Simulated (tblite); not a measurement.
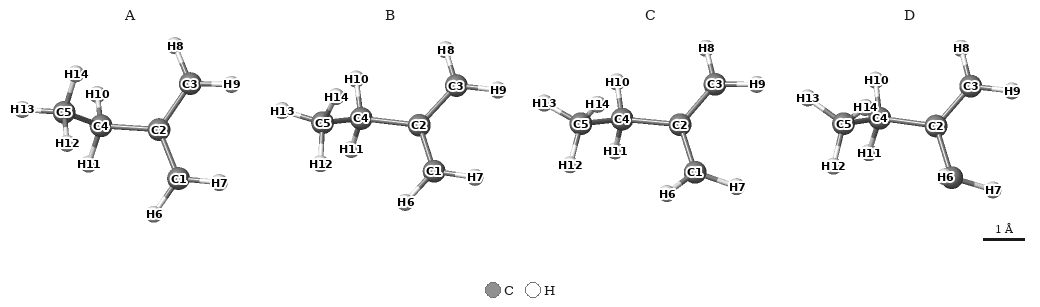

4 geometries from one relaxation of C5H9 (multiplicity 2), in shuffled order. Style: ball-and-stick. Shown at a tilt.

Theory: tblite, GFN2-xTB geometry optimisation, gas phase. 

> Order the frames from highest to lowest energy.

D, C, B, A. They are steps 0, 13, 44, 103, at +1.235 eV, +0.338 eV, +0.037 eV relative to the last. The atom that moves furthest after the best rigid fit is H6 (1.64 Å). Largest moves by element: H 1.64 Å, C 0.29 Å. Some distances before and after: C1–C2 1.503 → 1.376 Å, C2–C3 1.319 → 1.376 Å, C5–H14 1.127 → 1.088 Å, C4–H11 1.121 → 1.091 Å. Bond angles that change, for instance: C2–C1–H7 110.7° → 121.2°, C2–C1–H6 113.1° → 121.5°, C4–C5–H13 104.3° → 110.6°. Among other motions, groups turn about C4–C5 by about 30°, C2–C4 by about 25°. The energy falls by 1.235 eV in 103 geometry steps. Cost: 0.35 s on 1 thread of Arm Neoverse V2, with other jobs on the host.
